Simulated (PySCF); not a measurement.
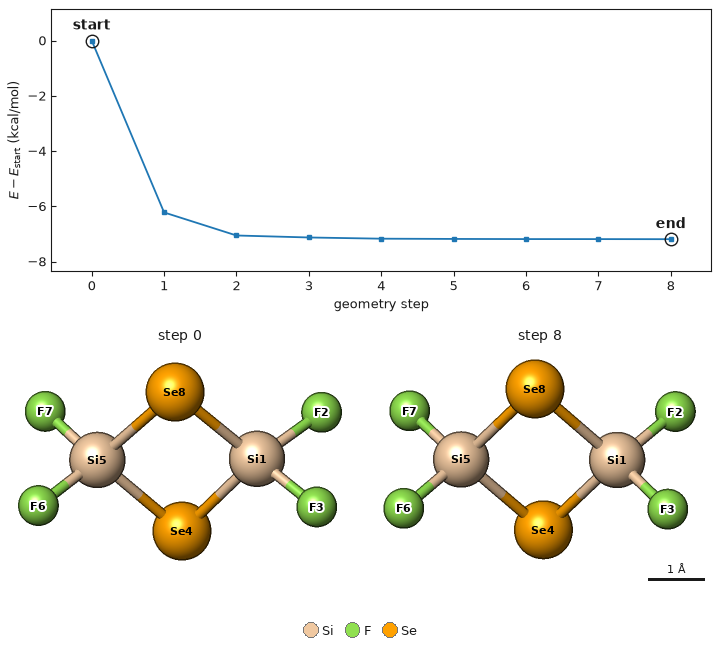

First and last geometry of a relaxation of Si2Se2F4, with the history of the run. The picture is a ball-and-stick view, seen face on.

The start comes from GFN2-xTB. Its atoms were then displaced at random by about 0.03 Å.

Method: PBE0-D3(BJ)/def2-SVP geometry optimisation, gas phase in PySCF 2.14.0, density-fitted response routines. 

What do the curves and the structures tell?

Answer. It converged. Over 8 geometry steps the energy falls by 7.19 kcal/mol. The largest move after the best rigid fit is that of F3, 0.19 Å. Largest moves by element: F 0.19 Å, Se 0.12 Å, Si 0.08 Å. Some distances before and after: Si1–F2 1.670 → 1.606 Å, Si5–Se8 2.316 → 2.259 Å, Si1–Se8 2.209 → 2.259 Å, Se4–Si5 2.220 → 2.260 Å. Among the angles between lasting bonds that change: F2–Si1–F3 94.5° → 104.4°, Se4–Si5–F7 118.4° → 112.3°, F3–Si1–Se8 117.5° → 112.4°. Cost: 3.2 min on 1 thread of Intel(R) Xeon(R) Platinum 8259CL CPU @ 2.50GHz, with other jobs on the host.

| step | E − E(0), kcal/mol |
| --- | --- |
| 0 | 0.00 |
| 1 | -6.22 |
| 2 | -7.06 |
| 3 | -7.13 |
| 4 | -7.17 |
| 5 | -7.18 |
| 6 | -7.19 |
| 7 | -7.19 |
| 8 | -7.19 |
